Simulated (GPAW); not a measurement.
# Charge redistribution in MnF₂

MnF₂ (space group P4₂/mnm, No. 136), a = 4.929 Å and c = 3.345 Å. The map shows the electron density less that of free, spherical, neutral atoms set at the same places, in a plane through a Mn atom and its nearest F neighbour. It comes from a density by PBE in GPAW (a 550 eV cutoff and 4 × 4 × 6 k-points). The geometry is the one relaxed with PBE. The run is spin-polarised and started ferromagnetic. Red marks more electrons than in the free atoms, blue fewer; grey discs hide the 0.65 Å about each nucleus in or near the plane.

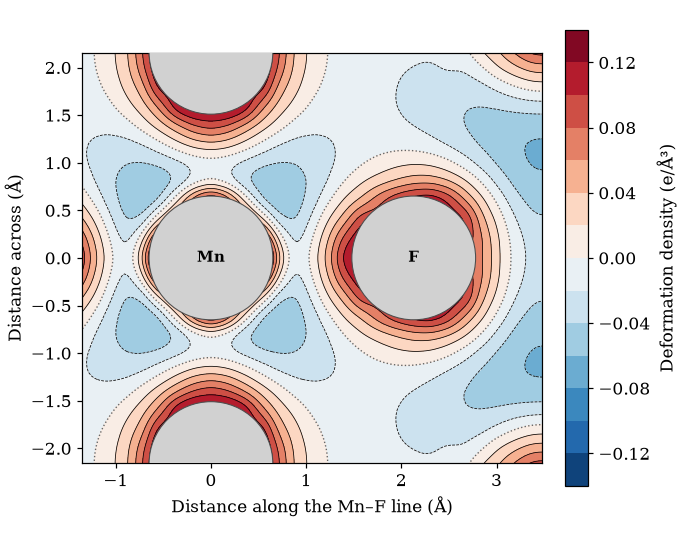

Mn and F are 2.13 Å apart. Halfway between them the deformation density is 0.006 e/Å³. Summed over the region nearest to each atom, the charges are F −0.11 e and Mn +0.22 e (positive: electrons lost). Charges counted in this way are much smaller than oxidation numbers.

Unless a measurement is named, the values are calculated.

Run time: 23 s on 4 MPI ranks of Intel Xeon Platinum 8488C (Sapphire Rapids), shared host (GPAW, SCF and density, PBE, spin-polarised, MnF2, 6 atoms, k-mesh 6×4×4, cutoff 550 eV).
